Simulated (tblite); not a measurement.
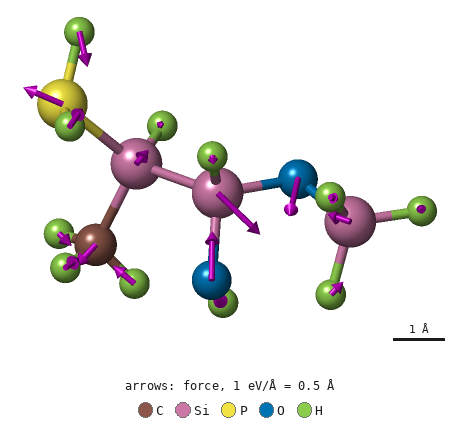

Starting geometry of CH₁₁O₂PSi₃ with the computed forces as purple arrows. The picture is a ball-and-stick view, seen at a tilt.

Method: tblite, GFN2-xTB geometry optimisation, gas phase. 

What follows when this structure is relaxed?

It isn't relaxed: the largest force vector, on an O atom, is 2.70 eV/Å. The final displacements follow the starting forces only in part (cosine between the two patterns 0.31). The energy falls by 1.812 eV in 235 geometry steps. The atom that moves furthest after the best rigid fit is an H atom (2.17 Å). By element the largest moves are H 2.17 Å, O 1.47 Å, Si 0.95 Å, P 0.72 Å, C 0.31 Å. Near-neighbour distances that change, for instance: Si–Si 2.723 → 3.196 Å, O–Si 1.732 → 1.617 Å, Si–Si 2.220 → 2.310 Å, O–Si 1.716 → 1.627 Å. Among the angles between lasting bonds that change: Si–O–Si 104.3° → 160.4°, Si–P–H 111.6° → 95.3°, Si–O–H 108.0° → 122.2°. Among other motions, groups turn about O–Si by about 165°, O–Si by about 160°, O–Si by about 100°.

Run time: the GFN2-xTB geometry optimisation behind this (18 atoms in its input) needed 2.4 s of wall time on one thread of Arm Neoverse V1, with a peak memory of 0.18 GiB. The host was shared with other jobs, which can slow a run.
